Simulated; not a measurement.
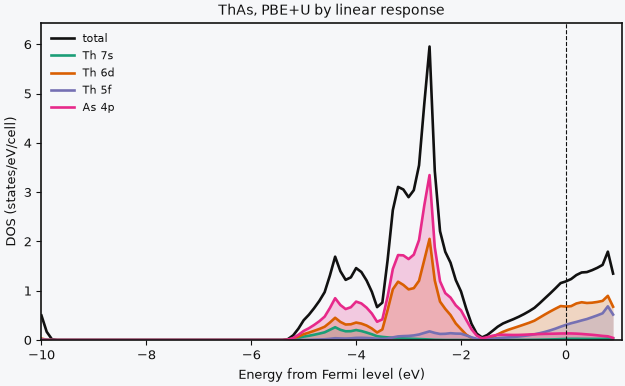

Density of states. Energies are counted from the Fermi level. The partial curves are projected on Löwdin-orthogonalised atomic shells.

Input of the run:

```
crystal:
  lattice:
    - [0.0, 2.9860014484, 2.9860014484]
    - [2.9860014484, 0.0, 2.9860014484]
    - [2.9860014484, 2.9860014484, 0.0]
  atoms:
    - { symbol: Th, position: [0.5, 0.5, 0.5] }
    - { symbol: As, position: [0.0, 0.0, 0.0] }
basis:
  ecutwfc: 420
  ecutrho_ratio: 4
kpoints:
  mp_grid: { grid: [8, 8, 8] }
hamiltonian:
  xc: pbe
  hubbard:
    sites: [{ species: Th, l: f, u_eff: linear-response }]
    lr: { qmesh: [2, 2, 2] }
scf:
  occupations: { method: gaussian, width: 0.05 }
output:
  forces: true
  stress: true
  eigenvalues: true
  populations: true
  hubbard: { sites: [{ species: Th, l: f }] }
  dos: { projected: true, de: 0.02 }
  write_density: true
  write_potential: true
  elf: true
  volumetric_format: npy
```

Command:
```bash
dft run input.yaml --threads 4 --pin off --max-ram 6144MiB --backend cpu --events-out ev --progress --plain --runs-dir out
```

> What is the density of states at the Fermi level?

It is a metal. The density of states at the Fermi level is about 1.2 per eV and cell (mean within 0.25 eV), or 0.6 per atom.

> Which states dominate at the Fermi level?

By projected weight, the states within 0.3 eV of the Fermi level are Th 6d (60 %) and Th 5f (25 %).

> Where is the tallest peak in the window, and which states make it?

The tallest peak in the window is at −2.6 eV; by projected weight it is As 4p (55 %) and Th 6d (35 %).

Spin-orbit coupling is left out, which matters for Th.

The calculation behind this (2 atoms in its input) took 12 s of wall time on 4 threads of Arm Neoverse V1, with a peak memory of 0.53 GiB. The host was shared, and the program was a development build.
